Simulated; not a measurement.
**LiBr (001) on LaNiO3(001): work function and capacitance**

Wanted: Δφ, ε and EOT of LiBr (001) on LaNiO3(001).

Calculated with an electronic-structure code; plane-wave DFT, LDA, built-in PAW.

### Step 1. Set-up

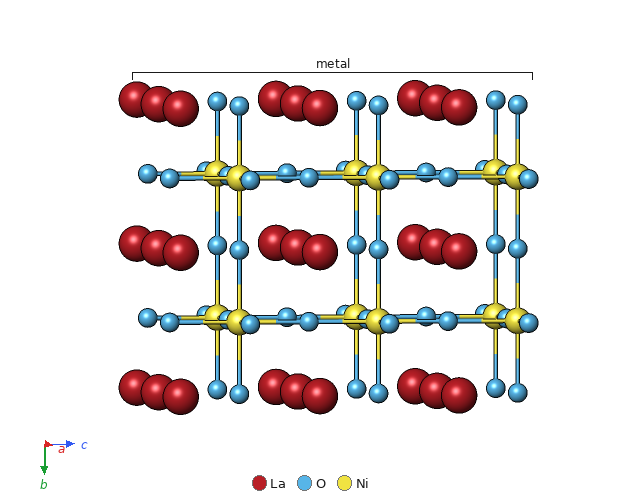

The starting structure, seen from the side, with the c axis across the page (lanthanum red, oxygen blue, nickel yellow). 2×2×1 cells are drawn. Some periodic images of atoms are drawn too.

The cell holds 15 atoms: 3 La, 9 O and 3 Ni. Cell: a = 3.889 Å, b = 3.889 Å, c = 27.503 Å, α = 90.0°, β = 90.0°, γ = 90.0°. Vacuum lies along c.

### Step 2. The bare metal

The metal alone, strained to the film's lattice, gives the work function from which the change is counted. The dipole correction removes the false field that a one-sided slab makes across the periodic vacuum, so each face gets a flat vacuum level of its own.

input.yaml reads:

```yaml
crystal:
  lattice:
    - [3.8890873, 0.0, 0.0]
    - [0.0, 3.8890873, 0.0]
    - [0.0, 0.0, 27.5029415685]
  atoms:
    - { symbol: La, position: [0.0, 0.0, 0.3272377239] }
    - { symbol: O, position: [0.5, 0.5, 0.3272377239] }
    - { symbol: Ni, position: [0.5, 0.5, 0.3963426344] }
    - { symbol: O, position: [0.0, 0.5, 0.3963426344] }
    - { symbol: O, position: [0.5, 0.0, 0.3963426344] }
    - { symbol: La, position: [0.0, 0.0, 0.4654475448] }
    - { symbol: O, position: [0.5, 0.5, 0.4654475448] }
    - { symbol: Ni, position: [0.5, 0.5, 0.5345524552] }
    - { symbol: O, position: [0.0, 0.5, 0.5345524552] }
    - { symbol: O, position: [0.5, 0.0, 0.5345524552] }
    - { symbol: La, position: [0.0, 0.0, 0.6036573656] }
    - { symbol: O, position: [0.5, 0.5, 0.6036573656] }
    - { symbol: Ni, position: [0.5, 0.5, 0.6727622761] }
    - { symbol: O, position: [0.0, 0.5, 0.6727622761] }
    - { symbol: O, position: [0.5, 0.0, 0.6727622761] }
kpoints:
  mp_grid: { grid: [10, 10, 1] }
hamiltonian:
  xc: lda
scf:
  occupations: { method: fermi_dirac, width: 0.1 }
  convergence: { dr2_threshold: 1.0e-09 }
efield:
  axis: 3
  dipole_correction: true
  ramp_position: 0.97
  ramp_width: 0.06
relax:
  f_tol: 0.01
  max_steps: 90
  constraints: [{ sites: [0, 1, 2, 3, 4] }]
output:
  write_potential: true
  write_density: true
  volumetric_format: npy
```

Launch:

```bash
$ dft run input.yaml --threads 4 --pin off --max-ram 12288MiB --backend cpu --events-out ev --progress --plain --runs-dir out
```

Numbers of over 12 decimals in the logs are rounded to 6 here.

Output:

```text
Engine: dft, aarch64-unknown-linux-gnu
Pseudopotentials: kind: paw
Pseudopotential: La, paw, valence charge 11, recommended cutoff 420 eV (normal), La.paw
Pseudopotential: O, paw, valence charge 6, recommended cutoff 420 eV (normal), O.paw
Pseudopotential: Ni, paw, valence charge 18, recommended cutoff 420 eV (normal), Ni.paw
Functional definition: SPW92
  exchange = slater_x
  correlation = pw_c
Crystal: 15 atoms, lattice volume = 415.982 Å³
Basis set: ecut = 420 eV, 8219 PW (Γ)
Bands: 86, of which v1, the nominal top of the filled ones, is band 71 counted from 1 (70 counted from 0)
Symmetry: 8 space group operations
Space group: P4mm (ITA 99), of the structure as read, at distance tolerance 7.5e-5 Å
k-points: 21 of 100
Non-local potential: La, projectors of the file, l = 0: 3, l = 1: 2, l = 2: 2, l = 3: 3
Non-local potential: O, projectors of the file, l = 0: 2, l = 1: 2, l = 2: 1
Non-local potential: Ni, projectors of the file, l = 0: 3, l = 1: 2, l = 2: 3, l = 3: 1
PAW form: soft (Blöchl's): semilocal exchange-correlation on the pseudo side does not see the compensation charge
PAW frozen core: La, regenerated for the run's functional, and the local potential with it (the file was generated under x = pbe(κ = 0.804, μ = 0.219515), c = pbe(β = 0.066725))
PAW frozen core: O, regenerated for the run's functional, and the local potential with it (the file was generated under x = pbe(κ = 0.804, μ = 0.219515), c = pbe(β = 0.066725))
PAW frozen core: Ni, regenerated for the run's functional, and the local potential with it (the file was generated under x = pbe(κ = 0.804, μ = 0.219515), c = pbe(β = 0.066725))
PAW one-centre angular grid: La, 590 points (default); XC on 64 Gauss nodes
PAW one-centre angular grid: O, 110 points (default); XC on 64 Gauss nodes
PAW one-centre angular grid: Ni, 590 points (default); XC on 64 Gauss nodes
Initial density: superposition of atomic densities (neutral atoms: chi_scale 0, normalization atom), corrected by the library's trained network
Initial wavefunctions: pseudopotential atomic-orbital guess
Functional: x = slater, c = lda
SCF iter   1: F=—  HF=-40552.355046 eV  |F-HF|=—  |Δ(HF+E_count)|=         —  Δρ=2.22e-2  dr2=5.36e0  ethr=1.77e-3  p=-0.347 e·Å  D=-1.51e-1 V/Å  ΔV_dip=4.15 eV  dr2_dipole=1.41e0  V_vac-E_F(+/−)=6.61/2.45 eV  ⟨swp⟩=8.7  Hψ=8264  notcnv=0
efield: sawtooth ramp at fractional position 0.9700 (set: `efield.ramp_position`, or a place that a band, a saddle search or an elastic batch's reference lends), width 0.0600; the density the first Hamiltonian is built on has a dipole p = -0.347 e·Å; the dipole correction subtracts the counter field D = -1.51e-1 V/Å, which shifts the + side's vacuum level by +4.15 eV against the − side's; the planar-averaged density in the ramp window peaks in size at 1.2e-5 e/Å³
preconditioner: auto → LDOS  [metal: Δε(μ)=0.008 eV  Ē_g=8.730 eV  σ=0.100 eV  W_gap=0.02  n_scr=78 (ndim 8)  ℏωp=19.2 eV  f_vac=0.545  D(μ)=10.01/eV (n_scr^D=62)  β→1.0]
SCF iter   2: F=—  HF=-40552.338031 eV  |F-HF|=—  |Δ(HF+E_count)|=   1.70e-2  Δρ=1.78e-2  dr2=1.03e0  ethr=1.77e-3  p=-0.394 e·Å  D=-1.71e-1 V/Å  ΔV_dip=4.71 eV  dr2_dipole=1.43e-3  V_vac-E_F(+/−)=7.14/2.43 eV  ⟨swp⟩=7.5  Hψ=4975  notcnv=0
SCF iter   3: F=—  HF=-40552.121490 eV  |F-HF|=—  |Δ(HF+E_count)|=   2.17e-1  Δρ=4.79e-3  dr2=1.27e-1  ethr=7.31e-4  p=-0.387 e·Å  D=-1.68e-1 V/Å  ΔV_dip=4.63 eV  dr2_dipole=3.70e-2  V_vac-E_F(+/−)=7.04/2.41 eV  ⟨swp⟩=4.9  Hψ=4904  notcnv=0  defer=1
SCF iter   4: F=—  HF=-40552.123512 eV  |F-HF|=—  |Δ(HF+E_count)|=   2.02e-3  Δρ=2.95e-3  dr2=5.44e-2  ethr=9.03e-5  p=-0.385 e·Å  D=-1.67e-1 V/Å  ΔV_dip=4.60 eV  dr2_dipole=9.44e-3  V_vac-E_F(+/−)=7.02/2.42 eV  ⟨swp⟩=2.8  Hψ=3020  notcnv=0
SCF iter   5: F=—  HF=-40552.122242 eV  |F-HF|=—  |Δ(HF+E_count)|=   1.27e-3  Δρ=2.53e-3  dr2=2.49e-2  ethr=3.86e-5  p=-0.385 e·Å  D=-1.68e-1 V/Å  ΔV_dip=4.61 eV  dr2_dipole=2.41e-7  V_vac-E_F(+/−)=7.03/2.42 eV  ⟨swp⟩=2.0  Hψ=2977  notcnv=0
SCF iter   6: F=—  HF=-40552.121673 eV  |F-HF|=—  |Δ(HF+E_count)|=   5.70e-4  Δρ=2.21e-3  dr2=2.07e-2  ethr=1.76e-5  p=-0.384 e·Å  D=-1.67e-1 V/Å  ΔV_dip=4.60 eV  dr2_dipole=1.12e-3  V_vac-E_F(+/−)=7.02/2.43 eV  ⟨swp⟩=1.8  Hψ=2108  notcnv=0
SCF iter   7: F=—  HF=-40552.121281 eV  |F-HF|=—  |Δ(HF+E_count)|=   3.91e-4  Δρ=1.40e-3  dr2=7.29e-3  ethr=1.46e-5  p=-0.384 e·Å  D=-1.67e-1 V/Å  ΔV_dip=4.59 eV  dr2_dipole=1.14e-5  V_vac-E_F(+/−)=7.02/2.42 eV  ⟨swp⟩=1.3  Hψ=1853  notcnv=0
SCF iter   8: F=—  HF=-40552.121376 eV  |F-HF|=—  |Δ(HF+E_count)|=   9.46e-5  Δρ=4.81e-4  dr2=9.92e-4  ethr=5.17e-6  p=-0.384 e·Å  D=-1.67e-1 V/Å  ΔV_dip=4.59 eV  dr2_dipole=6.43e-5  V_vac-E_F(+/−)=7.01/2.42 eV  ⟨swp⟩=1.5  Hψ=2073  notcnv=0
SCF iter   9: F=—  HF=-40552.121611 eV  |F-HF|=—  |Δ(HF+E_count)|=   2.35e-4  Δρ=1.69e-4  dr2=1.55e-4  ethr=7.03e-7  p=-0.384 e·Å  D=-1.67e-1 V/Å  ΔV_dip=4.59 eV  dr2_dipole=2.33e-5  V_vac-E_F(+/−)=7.01/2.42 eV  ⟨swp⟩=2.0  Hψ=2702  notcnv=0
SCF iter  10: F=—  HF=-40552.121631 eV  |F-HF|=—  |Δ(HF+E_count)|=   2.00e-5  Δρ=1.17e-4  dr2=9.09e-5  ethr=1.10e-7  p=-0.383 e·Å  D=-1.67e-1 V/Å  ΔV_dip=4.59 eV  dr2_dipole=1.07e-5  V_vac-E_F(+/−)=7.00/2.42 eV  ⟨swp⟩=2.1  Hψ=2546  notcnv=0
SCF iter  11: F=—  HF=-40552.121645 eV  |F-HF|=—  |Δ(HF+E_count)|=   1.42e-5  Δρ=4.30e-5  dr2=8.29e-6  ethr=6.45e-8  p=-0.383 e·Å  D=-1.67e-1 V/Å  ΔV_dip=4.59 eV  dr2_dipole=9.54e-7  V_vac-E_F(+/−)=7.00/2.42 eV  ⟨swp⟩=1.4  Hψ=1847  notcnv=0
SCF iter  12: F=—  HF=-40552.121322 eV  |F-HF|=—  |Δ(HF+E_count)|=   3.23e-4  Δρ=2.14e-5  dr2=2.57e-6  ethr=5.88e-9  p=-0.383 e·Å  D=-1.67e-1 V/Å  ΔV_dip=4.58 eV  dr2_dipole=3.99e-7  V_vac-E_F(+/−)=7.00/2.42 eV  ⟨swp⟩=2.0  Hψ=2582  notcnv=0
SCF iter  13: F=—  HF=-40552.121325 eV  |F-HF|=—  |Δ(HF+E_count)|=   3.11e-6  Δρ=1.06e-5  dr2=6.14e-7  ethr=1.82e-9  p=-0.383 e·Å  D=-1.67e-1 V/Å  ΔV_dip=4.58 eV  dr2_dipole=8.13e-8  V_vac-E_F(+/−)=7.00/2.42 eV  ⟨swp⟩=1.7  Hψ=2130  notcnv=0
SCF iter  14: F=—  HF=-40552.121326 eV  |F-HF|=—  |Δ(HF+E_count)|=   6.41e-7  Δρ=3.18e-6  dr2=4.25e-8  ethr=4.35e-10  p=-0.383 e·Å  D=-1.67e-1 V/Å  ΔV_dip=4.58 eV  dr2_dipole=1.71e-9  V_vac-E_F(+/−)=7.00/2.42 eV  ⟨swp⟩=1.8  Hψ=2177  notcnv=0
SCF iter  15: F=—  HF=-40552.121326 eV  |F-HF|=—  |Δ(HF+E_count)|=   8.34e-8  Δρ=9.96e-7  dr2=3.72e-9  ethr=3.01e-11  p=-0.383 e·Å  D=-1.67e-1 V/Å  ΔV_dip=4.58 eV  dr2_dipole=1.60e-9  V_vac-E_F(+/−)=7.00/2.42 eV  ⟨swp⟩=2.4  Hψ=2988  notcnv=0
[...]
efield: sawtooth ramp at fractional position 0.9700 (set: `efield.ramp_position`, or a place that a band, a saddle search or an elastic batch's reference lends), width 0.0600; the density the first Hamiltonian is built on has a dipole p = -0.343 e·Å; the dipole correction subtracts the counter field D = -1.49e-1 V/Å, which shifts the + side's vacuum level by +4.10 eV against the − side's; the planar-averaged density in the ramp window peaks in size at 1.0e-5 e/Å³
preconditioner: auto → LDOS  [metal: Δε(μ)=0.020 eV  Ē_g=8.871 eV  σ=0.100 eV  W_gap=0.05  n_scr=78 (ndim 8)  ℏωp=19.2 eV  f_vac=0.556  D(μ)=9.76/eV (n_scr^D=62)  β→1.0]
SCF iter   2: F=—  HF=-40552.759325 eV  |F-HF|=—  |Δ(HF+E_count)|=   8.05e-6  Δρ=1.70e-4  dr2=4.23e-5  ethr=6.45e-8  p=-0.343 e·Å  D=-1.49e-1 V/Å  ΔV_dip=4.10 eV  dr2_dipole=3.27e-10  V_vac-E_F(+/−)=6.41/2.31 eV  ⟨swp⟩=2.0  Hψ=3523  notcnv=0
SCF iter   3: F=—  HF=-40552.759320 eV  |F-HF|=—  |Δ(HF+E_count)|=   5.57e-6  Δρ=6.65e-5  dr2=1.20e-5  ethr=3.00e-8  p=-0.343 e·Å  D=-1.49e-1 V/Å  ΔV_dip=4.10 eV  dr2_dipole=3.44e-7  V_vac-E_F(+/−)=6.42/2.31 eV  ⟨swp⟩=2.0  Hψ=3224  notcnv=0
SCF iter   4: F=—  HF=-40552.758991 eV  |F-HF|=—  |Δ(HF+E_count)|=   3.29e-4  Δρ=3.86e-5  dr2=5.90e-6  ethr=8.51e-9  p=-0.343 e·Å  D=-1.49e-1 V/Å  ΔV_dip=4.10 eV  dr2_dipole=3.66e-8  V_vac-E_F(+/−)=6.42/2.31 eV  ⟨swp⟩=1.1  Hψ=1809  notcnv=0
SCF iter   5: F=—  HF=-40552.758993 eV  |F-HF|=—  |Δ(HF+E_count)|=   1.67e-6  Δρ=2.30e-5  dr2=1.70e-6  ethr=4.18e-9  p=-0.343 e·Å  D=-1.49e-1 V/Å  ΔV_dip=4.10 eV  dr2_dipole=3.35e-9  V_vac-E_F(+/−)=6.42/2.31 eV  ⟨swp⟩=1.8  Hψ=1881  notcnv=0
SCF iter   6: F=—  HF=-40552.758994 eV  |F-HF|=—  |Δ(HF+E_count)|=   1.45e-6  Δρ=1.73e-5  dr2=1.55e-6  ethr=1.21e-9  p=-0.343 e·Å  D=-1.49e-1 V/Å  ΔV_dip=4.10 eV  dr2_dipole=2.55e-7  V_vac-E_F(+/−)=6.42/2.31 eV  ⟨swp⟩=2.3  Hψ=2853  notcnv=0
SCF iter   7: F=—  HF=-40552.758994 eV  |F-HF|=—  |Δ(HF+E_count)|=   1.05e-7  Δρ=7.47e-6  dr2=3.40e-7  ethr=1.10e-9  p=-0.343 e·Å  D=-1.49e-1 V/Å  ΔV_dip=4.10 eV  dr2_dipole=6.00e-8  V_vac-E_F(+/−)=6.42/2.31 eV  ⟨swp⟩=2.0  Hψ=2100  notcnv=0
SCF iter   8: F=—  HF=-40552.758994 eV  |F-HF|=—  |Δ(HF+E_count)|=   7.09e-8  Δρ=3.94e-6  dr2=8.87e-8  ethr=2.41e-10  p=-0.343 e·Å  D=-1.49e-1 V/Å  ΔV_dip=4.10 eV  dr2_dipole=1.77e-8  V_vac-E_F(+/−)=6.42/2.31 eV  ⟨swp⟩=1.0  Hψ=1807  notcnv=0
SCF iter   9: F=—  HF=-40552.758994 eV  |F-HF|=—  |Δ(HF+E_count)|=   7.05e-8  Δρ=1.34e-6  dr2=7.24e-9  ethr=6.29e-11  p=-0.343 e·Å  D=-1.49e-1 V/Å  ΔV_dip=4.10 eV  dr2_dipole=1.71e-12  V_vac-E_F(+/−)=6.42/2.31 eV  ⟨swp⟩=1.2  Hψ=1904  notcnv=0
SCF iter  10: F=—  HF=-40552.758994 eV  |F-HF|=—  |Δ(HF+E_count)|=   1.72e-9  Δρ=8.29e-7  dr2=4.39e-9  ethr=5.14e-12  p=-0.343 e·Å  D=-1.49e-1 V/Å  ΔV_dip=4.10 eV  dr2_dipole=6.18e-10  V_vac-E_F(+/−)=6.42/2.31 eV  ⟨swp⟩=2.0  Hψ=2651  notcnv=0
SCF iter  11: F=-40552.758994 eV  HF=-40552.758994 eV  |F-HF|=7.06e-10  |Δ(HF+E_count)|=  8.59e-10  Δρ=4.83e-7  dr2=8.70e-10  ethr=1.00e-12  p=-0.343 e·Å  D=-1.49e-1 V/Å  ΔV_dip=4.10 eV  dr2_dipole=5.14e-12  V_vac-E_F(+/−)=6.42/2.31 eV  ⟨swp⟩=7.3  Hψ=12263  notcnv=0
SCF 7 converged in 11 iterations: F = -40552.758994 eV  dr2 = 8.70e-10
relax step   7: F+E_penalty+E_count = -40552.75899436 eV  Δ(F+E_penalty+E_count) = -2.655e-5 eV  max|allowed force component| = 6.392e-3 eV/Å  Δτ_max = 0.0015 Å  (11 SCF iters, accepted)
NSCF: frozen V_eff on 21 k-points
the search or the solves at the SCF's close seem to have found levels that the self-consistency loop had missed (the run counts 1). By its estimate they hold under 1e-12 electrons; where the run keeps them, the occupations were computed again with them
WARN: The output density's exchange-correlation potential varies sharply where the density is thin. Do not read a vacuum level from v_tot or v_xc, or from such a field of the output density. On a cell that repeats whose density bears no net charge and no dipole along the vacuum's axis use v_es (v_loc + v_h of the components); under efield.dipole_correction with no amplitude use v_es + v_field, which holds any externa [...]
SCF converged after 11 iterations
Free energy (F): -40552.758994 eV
Harris-Foulkes:  -40552.758994 eV  (|F-HF|=7.06e-10)
Internal energy: -40552.433187 eV  (E = F + TS)
E sigma→0 (E₀):  -40552.596091 eV
Entropy (-TS):   -0.325807 eV (-21.720 meV/atom)
Fermi energy:    2.684897 eV
Dipole field:    D = -0.149227 V/Å  (p = -0.343053 e·Å, saw-weighted, corrected)
Work function:   Φ+ = 6.4158 eV   Φ− = 2.3116 eV
Levels:          The Fermi level and band energies are counted from a zero that moves with the ramp; work functions are not
--- Per-component energies (eV) ---
  E_band       = -2375.028348
  E_kinetic    = 2964.238921
  E_local      = -215829.978396  (includes V_loc(G=0)·N_el)
  E_nonlocal   = 2660.741166
  E_hartree    = 105756.699219
  E_xc         = -1316.454220
  E_vxc        = -1603.456170  (∫ρ·V_xc dr)
  E_paw        = -21731.134370  (= ΣΔE_a)
  E_vpaw       = -2083.312154  (= ΣTr[D̂ρ^β])
  E_aug_tail   = 0.023420  (compensation charges beyond the density's cutoff)
  E_efield     = 0.025596  (sawtooth field / dipole correction)
  E_vefield    = 3.314935  (∫n·V_field dr)
  E_ewald      = 86940.262672
  E_core_change = 3.142804  (= ΣΔE_core)
  E_smearing   = -0.325807  (= −TS)
  E_closure    = 0.000000  (closes the sum)
  Σ components = -40552.758994   (vs F -40552.758994, Δ=0.00e0)
--- Forces (eV/Å), atoms counted from 1 ---
  atom   1  La     0.00000000     0.00000000     4.42682740
  atom   2  O      0.00000000     0.00000000    -1.59943148
  atom   3  Ni     0.00000000     0.00000000    -0.22791186
  atom   4  O     -0.00000000     0.00000000    -1.30176344
  atom   5  O      0.00000000     0.00000000    -1.30176344
  atom   6  La    -0.00000000     0.00000000     0.00024353
  atom   7  O     -0.00000000     0.00000000     0.00639238
  atom   8  Ni     0.00000000     0.00000000    -0.00204521
  atom   9  O     -0.00000000     0.00000000    -0.00031177
  atom  10  O      0.00000000     0.00000000    -0.00031177
  atom  11  La     0.00000000     0.00000000     0.00000808
  atom  12  O      0.00000000     0.00000000    -0.00475458
  atom  13  Ni     0.00000000     0.00000000     0.00295302
  atom  14  O      0.00000000     0.00000000     0.00039121
  atom  15  O      0.00000000     0.00000000     0.00039121
  max |Σ_I F_I| component: 1.09e-3 eV/Å
--- Band table (eV; the first three rows and the last of 21) ---
  k-point 0: bands = [... 67 lower, 1.7282, 1.7787, 2.0500, 2.0500, 2.5415, 2.5415, 2.5684, 2.9772, ... 11 higher]
  k-point 1: bands = [... 67 lower, 1.7652, 2.0306, 2.0318, 2.2640, 2.4759, 2.5173, 2.7120, 3.1414, ... 11 higher]
  k-point 2: bands = [... 67 lower, 2.0003, 2.0140, 2.2376, 2.3449, 2.4609, 2.7099, 3.0059, 3.5260, ... 11 higher]
  k-point 20: bands = [... 67 lower, 2.7010, 2.7010, 2.7134, 3.8349, 3.8559, 3.8559, 4.0780, 4.1035, ... 11 higher]
--- Relaxed structure (7 steps of the walk, 7 accepted, 0 SCFs on fresh bases) ---
  F+E_penalty+E_count = -40552.75899436 eV   max|allowed force component| = 6.392e-3 eV/Å
  atoms:
    - { symbol: La, position: [0.0, 0.0, 0.327238] }
    - { symbol: O, position: [0.5, 0.5, 0.327238] }
    - { symbol: Ni, position: [0.5, 0.5, 0.396343] }
    - { symbol: O, position: [0.0, 0.5, 0.396343] }
    - { symbol: O, position: [0.5, 0.0, 0.396343] }
    - { symbol: La, position: [0, 0.0, 0.466907] }
    - { symbol: O, position: [0.5, 0.5, 0.461881] }
    - { symbol: Ni, position: [0.5, 0.5, 0.530252] }
    - { symbol: O, position: [0, 0.5, 0.527090] }
    - { symbol: O, position: [0.5, 0.0, 0.527090] }
    - { symbol: La, position: [0, 0.0, 0.604583] }
    - { symbol: O, position: [0.5, 0.5, 0.595281] }
    - { symbol: Ni, position: [0.5, 0.5, 0.663206] }
    - { symbol: O, position: [0, 0.5, 0.658767] }
    - { symbol: O, position: [0.5, 0.0, 0.658767] }
```

Wall time 4.3 min (4 threads of Arm Neoverse V1, shared host); peak memory 1.4 GiB; 17 min of CPU time.

This run has no spin polarisation although its electron count is odd.

Step by step:

```csv
step,energy less that of the first step (eV),largest force component (eV/Å)
1,0.0000,1.3629
2,-0.4657,0.8622
3,-0.6024,0.6023
4,-0.6237,0.4100
5,-0.6364,0.1447
6,-0.6376,0.0199
7,-0.6377,0.0064
```

Forces are held to the 8 operations that the run works with; a distortion that breaks them can't arise in this run.

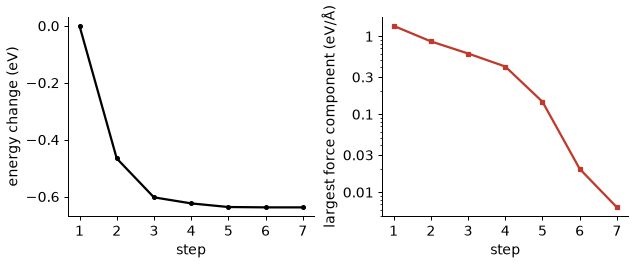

Energy and largest force along the relaxation.

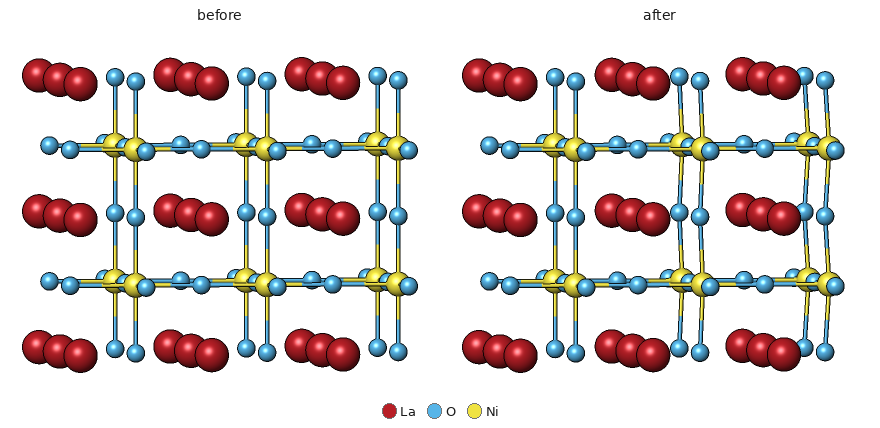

Before and after, at one scale.

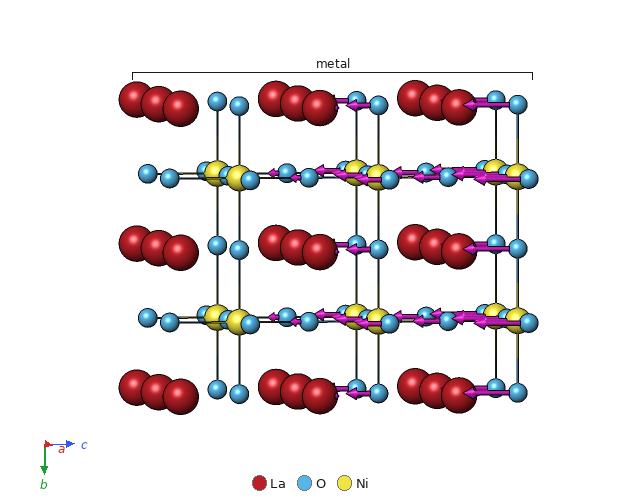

Displacements in the relaxation, exaggerated; the longest in the cell stands for 0.38 Å. 2×2×1 cells are drawn. Some periodic images of atoms are drawn too.

The atoms that moved most (Å):

| atom | dx | dy | dz | length |
| --- | --- | --- | --- | --- |
| O14 | 0.000 | 0.000 | -0.385 | 0.385 |
| O15 | 0.000 | 0.000 | -0.385 | 0.385 |
| Ni13 | 0.000 | 0.000 | -0.263 | 0.263 |
| O12 | 0.000 | 0.000 | -0.230 | 0.230 |
| O9 | 0.000 | 0.000 | -0.205 | 0.205 |
| O10 | 0.000 | 0.000 | -0.205 | 0.205 |
| Ni8 | 0.000 | 0.000 | -0.118 | 0.118 |
| O7 | 0.000 | 0.000 | -0.098 | 0.098 |

This step gave:

```yaml
energy_at_zero_smearing: -40552.5961 eV
work_function_upper_face: 6.416 eV
work_function_lower_face: 2.312 eV
dipole_along_the_normal: -0.3431 e·Å
step_between_the_vacuum_levels: 4.104 eV
```

Running mean over 3.801 and then 2.75 Å of the planar mean; the ramp of the sawtooth is left out. The electron's electrostatic potential energy less the Fermi level by z:

```
z (Å)  electron's electrostatic potential energy less the Fermi level (eV)
    4                                                                 2.26
    6                                                                 1.13
    8                                                                -3.45
   10                                                                -6.91
   12                                                                -7.05
   14                                                                -6.77
   16                                                                -6.63
   18                                                                -3.74
   20                                                                 3.10
   22                                                                 6.35
   24                                                                 6.41
```

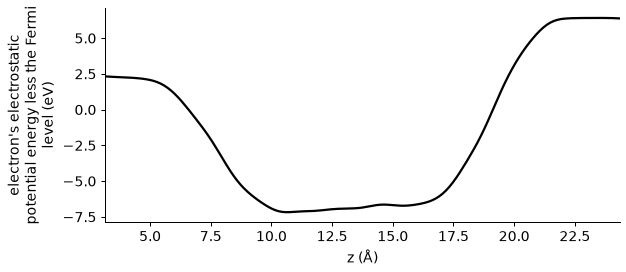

Electron's electrostatic potential energy less the Fermi level, plotted against z.

The relaxation took 7 steps and lowered the energy by 0.64 eV; the largest force on the free atoms ends at 0.0064 eV/Å.

The work function of the upper face is 6.42 eV.

(Part 1 of 5 ends here.)

[Logs are printed without paths, hosts, clocks, repeated set-up lines and the standing remarks that a program may print on its own settings, such as how far it seeks lower states.]

[Hosts, paths, dates, database ids (printed as entryN), source tags and the programs' standing remarks are cut or masked in the printed files.]

[Maps of the electrostatic potential energy from the program leave out the sawtooth potential of an applied field or a dipole correction, so their vacuum need not be flat; planar profiles and work functions include it.]
